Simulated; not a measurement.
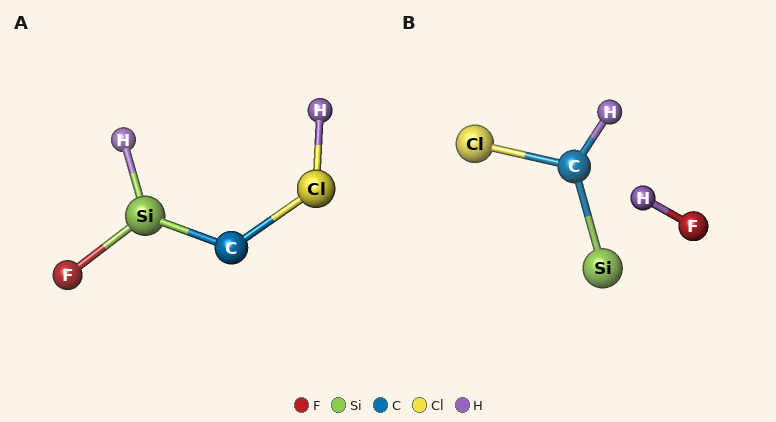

2 stationary structures of one formula. Geometries: PBE-D4/def2-SVP. Electronic energies: PBE-D4/def2-SVP, without zero-point energy. No frequency run is at hand to confirm each as a minimum.

### Rank them by energy, lowest first.

B is lowest (C1); A lies 44.7 kcal/mol above it (Cs).

Run times: of two timed runs behind this (inputs of 6 atoms), the shorter needed 14 s of wall time and the longer 22 s, on 2 threads of Arm Neoverse V2. The hosts were shared, and the program was a development build.
